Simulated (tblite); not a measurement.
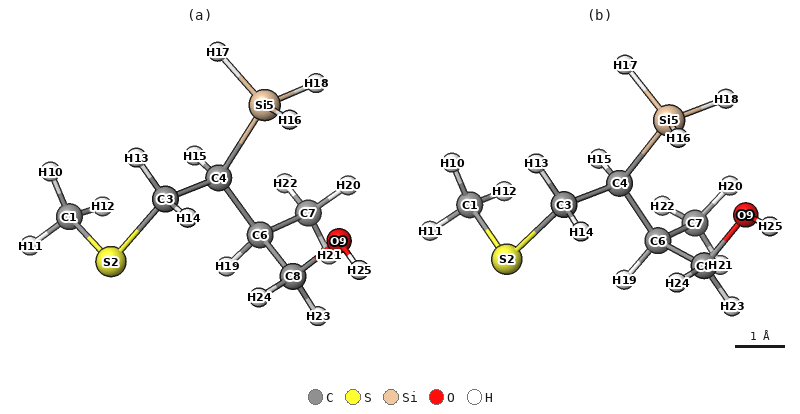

The structure of C6H16OSSi before (left) and after (right) a relaxation, at one scale.

Style: ball-and-stick. Shown at a tilt.

The calculation used GFN2-xTB geometry optimisation, gas phase in tblite 0.8.0. 

> Summarise the run.

Over 135 geometry steps the energy falls by 0.318 eV. The atom that moves furthest after the best rigid fit is H25 (0.94 Å). By element the largest moves are H 0.94 Å, O 0.63 Å, Si 0.41 Å, C 0.37 Å, S 0.31 Å. Near-neighbour distances that change, for instance: Si5–O9 3.254 → 2.531 Å, C4–C6 1.574 → 1.529 Å, C3–C4 1.548 → 1.518 Å, Si5–H18 1.482 → 1.454 Å. Bond angles that change, for instance: Si5–C4–H15 101.2° → 106.6°, C4–Si5–H17 107.3° → 102.4°, H16–Si5–H18 112.2° → 116.3°. Among other motions, groups turn about C4–C6 by about 20°. Cost: 1.5 s on 1 thread of Arm Neoverse V1, with other jobs on the host.
